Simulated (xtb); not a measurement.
# Geometry relaxation, with input and output: Si$_{2}$AsNH$_{7}$ (charge −1) (part 1 of 3)

The run: geometry relaxation of Si$_{2}$AsNH$_{7}$, charge −1. Method and program: GFN2-xTB, ALPB solvent toluene (xtb 6.7.1).

The geometry was optimised with GFN2-xTB.

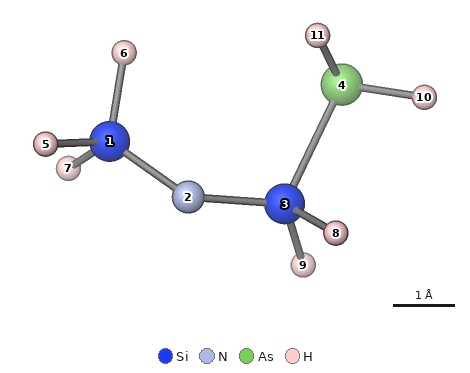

The structure as given in the input (ball-and-stick view, seen on its broad side; atoms are numbered from 1 in the order of the input). Bond lengths as drawn: As–H 1.50 to 1.53 Å, As–Si 2.34 Å, H–Si 1.49 to 1.51 Å and N–Si 1.67 Å.

**Results in brief**

- outcome: converged
- electrons treated: 26
- total energy: −12.623800 hartree
- dispersion energy: −0.011672 hartree
- solvation energy: −0.064723 hartree
- basis functions: 41
- HOMO: −7.55 eV
- LUMO: −3.71 eV
- hardware: 1 thread of Intel Xeon @ 2.50GHz (Skylake/Cascade Lake), 189 GiB of memory available, shared host
- wall time: 0.6 s
- peak memory: 0.07 GiB

**Input file (mol.coord)**
```
$coord
      0.168469084010      3.720795150343      0.712955872299  si
     -1.543603887639      1.134383695352      1.276547791707  n
     -1.742478664995     -1.669837592764     -0.146964000712  si
      1.975462998900     -3.139175243706     -2.055436208494  as
      0.081390504188      5.364195474624      2.990869537445  h
      2.930228226106      3.376052413428      0.133471356182  h
     -0.687841412103      5.369562296818     -1.425609388418  h
     -2.636867142519     -3.598662150909      1.707896676914  h
     -3.652046913929     -1.920037331665     -2.260395903971  h
      1.598103589074     -5.880978877925     -1.239773721322  h
      3.509183618908     -2.756297833595      0.306419091108  h
$end
```

**File .CHRG**
```
-1
```

**File .UHF**
```
0
```

**File input.inp**
```
$gbsa
   gbsagrid=extreme
$end
```

Command:
```bash
xtb mol.coord --alpb toluene --input input.inp --opt > mol.out
```

**What the program printed**
```
* xtb version 6.7.1
   ID    Z sym.   atoms
    1   14 si     1, 3
    2    7 n      2
    3   33 as     4
    4    1 h      5-11

           -------------------------------------------------
          |                Calculation Setup                |
           -------------------------------------------------

          program call               : xtb mol.coord --alpb toluene --input input.inp --opt
          coordinate file            : mol.coord
          omp threads                :                     1

           -------------------------------------------------
          |                 G F N 2 - x T B                 |
           -------------------------------------------------

      * Hamiltonian:
        H0-scaling (s, p, d)           1.850000    2.230000    2.230000
        zeta-weighting                 0.500000
      * Dispersion:
        s8                             2.700000
        a1                             0.520000
        a2                             5.000000
        s9                             5.000000
      * Repulsion:
        kExp                           1.500000    1.000000
        rExp                           1.000000
      * Coulomb:
        alpha                          2.000000
        third order                    shell-resolved
        anisotropic                    true
        a3                             3.000000
        a5                             4.000000
        cn-shift                       1.200000
        cn-exp                         4.000000
        max-rad                        5.000000

      * Solvation model:               ALPB
        Solvent                        toluene
        Parameter file                 internal GFN2-xTB/ALPB
        Dielectric constant                7.0000E+00
        Reference state                gsolv [1 M gas/solution]
        Free energy shift                  2.2081E-03 Eh       1.3856E+00 kcal/mol
        Temperature                        2.9815E+02 K
        Density                            8.6700E-01 kg/L
        Solvent mass                       7.8110E+01 g/mol
        Interaction kernel             P16
        Born radius scaling (c1)           1.7172E+00
        Born radii integrator          GBOBC
        Born offset                        0.0000E+00 a0       0.0000E+00 AA
        H-bond correction              false
        Ion screening                  false
        Surface tension                    1.0000E-05 Eh       1.5569E+01 dyn/cm
        Grid points                              5810 per atom

          ...................................................
          :                      SETUP                      :
          :.................................................:
          :  # basis functions                  41          :
          :  # atomic orbitals                  38          :
          :  # shells                           18          :
          :  # electrons                        26          :
          :  max. iterations                   250          :
          :  Hamiltonian                  GFN2-xTB          :
          :  restarted?                      false          :
          :  GBSA solvation                   true          :
          :  PC potential                    false          :
          :  electronic temp.          300.0000000     K    :
          :  accuracy                    1.0000000          :
          :  -> integral cutoff          0.2500000E+02      :
          :  -> integral neglect         0.1000000E-07      :
          :  -> SCF convergence          0.1000000E-05 Eh   :
          :  -> wf. convergence          0.1000000E-03 e    :
          :  Broyden damping             0.4000000          :
          :  net charge                         -1          :
          :  unpaired electrons                  0          :
          ...................................................

 iter      E             dE          RMSdq      gap      omega  full diag
   1    -12.5888189 -0.125888E+02  0.859E+00    3.38       0.0  T
   2    -12.6957763 -0.106957E+00  0.502E+00    3.56       1.0  T
   3    -12.7119592 -0.161829E-01  0.304E+00    3.87       1.0  T
   4    -12.7174257 -0.546644E-02  0.162E+00    3.75       1.0  T
   5    -12.7204260 -0.300033E-02  0.880E-01    3.78       1.0  T
   6    -12.7203562  0.698479E-04  0.393E-01    3.85       1.0  T
   7    -12.7206523 -0.296097E-03  0.210E-01    3.83       1.0  T
   8    -12.7207102 -0.579452E-04  0.480E-02    3.85       1.0  T
   9    -12.7207118 -0.160632E-05  0.201E-02    3.85       1.5  T
  10    -12.7207122 -0.397602E-06  0.164E-02    3.85       1.8  T
  11    -12.7207124 -0.162740E-06  0.295E-03    3.85      10.2  T
  12    -12.7207124 -0.556018E-08  0.229E-03    3.85      13.1  T
  13    -12.7207124 -0.646228E-08  0.110E-03    3.85      27.4  T
  14    -12.7207124 -0.293680E-08  0.386E-04    3.85      78.1  T
  15    -12.7207124 -0.256986E-10  0.218E-04    3.85     138.3  T

   *** convergence criteria satisfied after 15 iterations ***

         #    Occupation            Energy/Eh            Energy/eV
      -------------------------------------------------------------
         1        2.0000           -0.6428290             -17.4923
       ...           ...                  ...                  ...
         7        2.0000           -0.3685838             -10.0297
         8        2.0000           -0.3660824              -9.9616
         9        2.0000           -0.3617709              -9.8443
        10        2.0000           -0.3439786              -9.3601
        11        2.0000           -0.3184449              -8.6653
        12        2.0000           -0.2857340              -7.7752
        13        2.0000           -0.2770910              -7.5400 (HOMO)
        14                         -0.1355391              -3.6882 (LUMO)
        15                         -0.1112978              -3.0286
        16                         -0.0920268              -2.5042
        17                         -0.0866243              -2.3572
        18                         -0.0788549              -2.1458
       ...                                ...                  ...
        38                          1.2542487              34.1298
      -------------------------------------------------------------
                  HL-Gap            0.1415519 Eh            3.8518 eV
             Fermi-level           -0.2063151 Eh           -5.6141 eV

 SCC (total)                   0 d,  0 h,  0 min,  0.062 sec
 SCC setup                      ...        0 min,  0.008 sec ( 12.522%)
 Dispersion                     ...        0 min,  0.000 sec (  0.106%)
 classical contributions        ...        0 min,  0.000 sec (  0.032%)
 integral evaluation            ...        0 min,  0.006 sec (  9.903%)
 iterations                     ...        0 min,  0.035 sec ( 55.876%)
 molecular gradient             ...        0 min,  0.013 sec ( 21.210%)
 printout                       ...        0 min,  0.000 sec (  0.308%)

         :::::::::::::::::::::::::::::::::::::::::::::::::::::
         ::                     SUMMARY                     ::
         :::::::::::::::::::::::::::::::::::::::::::::::::::::
         :: total energy             -12.623641737068 Eh    ::
         :: total w/o Gsasa/hb       -12.618945357372 Eh    ::
         :: gradient norm              0.006028623309 Eh/a0 ::
         :: HOMO-LUMO gap              3.851822473263 eV    ::
         ::.................................................::
         :: SCC energy               -12.720700844422 Eh    ::
         :: -> isotropic ES            0.134271644003 Eh    ::
         :: -> anisotropic ES          0.013851478757 Eh    ::
         :: -> anisotropic XC          0.000496583024 Eh    ::
         :: -> dispersion             -0.011546396032 Eh    ::
         :: -> Gsolv                  -0.064412353485 Eh    ::
         ::    -> Gelec               -0.059715973789 Eh    ::
         ::    -> Gsasa               -0.006904522835 Eh    ::
         ::    -> Ghb                  0.000000000000 Eh    ::
         ::    -> Gshift               0.002208143139 Eh    ::
         :: repulsion energy           0.097059107353 Eh    ::
         :: add. restraining           0.000000000000 Eh    ::
         :: total charge              -1.000000000000 e     ::
         :::::::::::::::::::::::::::::::::::::::::::::::::::::

      -----------------------------------------------------------
     |                   =====================                   |
     |                        A N C O P T                        |
     |                   =====================                   |
     |               Approximate Normal Coordinate               |
     |                Rational Function Optimizer                |
      -----------------------------------------------------------
      -----------------------------------------------------------
     |                   =====================                   |
     |                        A N C O P T                        |
     |                   =====================                   |
     |               Approximate Normal Coordinate               |
     |                Rational Function Optimizer                |
      -----------------------------------------------------------

          ...................................................
          :                      SETUP                      :
          :.................................................:
          :   optimization level            normal          :
          :   max. optcycles                   200          :
          :   ANC micro-cycles                  20          :
          :   degrees of freedom                27          :
          :.................................................:
          :   RF solver                   davidson          :
          :   write xtbopt.log                true          :
          :   linear?                        false          :
          :   energy convergence         0.5000000E-05 Eh   :
          :   grad. convergence          0.1000000E-02 Eh/α :
          :   maxmium RF displ.          1.0000000          :
          :   Hlow (freq-cutoff)         0.1000000E-01      :
          :   Hmax (freq-cutoff)         5.0000000          :
          :   S6 in model hess.         20.0000000          :
          ...................................................

generating ANC from exact Hessian ...
Using Lindh-Hessian (1995)
 Shifting diagonal of input Hessian by    1.0230186610009986E-002
 Lowest  eigenvalues of input Hessian
    0.000000    0.010000    0.000000    0.000000    0.000000    0.000000
    0.000000    0.010415    0.010906    0.011997    0.012244    0.013638
    0.016543    0.020220    0.022305    0.026792    0.027381    0.029575
 Highest eigenvalues
    0.427790    0.502387    0.509747    0.564540    1.000097    1.760857

........................................................................
.............................. CYCLE    1 ..............................
........................................................................

 iter      E             dE          RMSdq      gap      omega  full diag
   1    -12.7207124 -0.127207E+02  0.895E-05    3.85       0.0  T
   2    -12.7207124 -0.220801E-11  0.344E-05    3.85     876.7  T
   3    -12.7207124 -0.241940E-11  0.559E-05    3.85     539.2  T
     SCC iter.                  ...        0 min,  0.004 sec
     gradient                   ...        0 min,  0.008 sec
 * total energy  :   -12.6236417 Eh     change       -0.8597212E-10 Eh
   gradient norm :     0.0060263 Eh/α   predicted     0.0000000E+00 (-100.00%)
   displ. norm   :     0.0609707 α      lambda       -0.1258817E-03
   maximum displ.:     0.0378199 α      in ANC's #13, #4, #7, ...

........................................................................
.............................. CYCLE    2 ..............................
........................................................................

 iter      E             dE          RMSdq      gap      omega  full diag
   1    -12.7200948 -0.127201E+02  0.184E-01    3.85       0.0  T
   2    -12.7200963 -0.151260E-05  0.125E-01    3.84       1.0  T
   3    -12.7200963  0.797924E-07  0.313E-02    3.84       1.0  T
   4    -12.7200972 -0.906897E-06  0.198E-02    3.84       1.5  T
   5    -12.7200971  0.855123E-07  0.995E-03    3.84       3.0  T
   6    -12.7200972 -0.105950E-06  0.629E-03    3.84       4.8  T
   7    -12.7200972 -0.178945E-07  0.530E-03    3.84       5.7  T
   8    -12.7200972 -0.258913E-07  0.170E-03    3.84      17.7  T
   9    -12.7200972 -0.179240E-08  0.640E-04    3.84      47.1  T
  10    -12.7200972 -0.391582E-09  0.103E-04    3.84     292.6  T
     SCC iter.                  ...        0 min,  0.012 sec
     gradient                   ...        0 min,  0.010 sec
 * total energy  :   -12.6236895 Eh     change       -0.4780881E-04 Eh
   gradient norm :     0.0033959 Eh/α   predicted    -0.6317609E-04 (  32.14%)
   displ. norm   :     0.0450499 α      lambda       -0.6093566E-04
   maximum displ.:     0.0258800 α      in ANC's #8, #1, #4, ...

........................................................................
.............................. CYCLE    3 ..............................
........................................................................
```
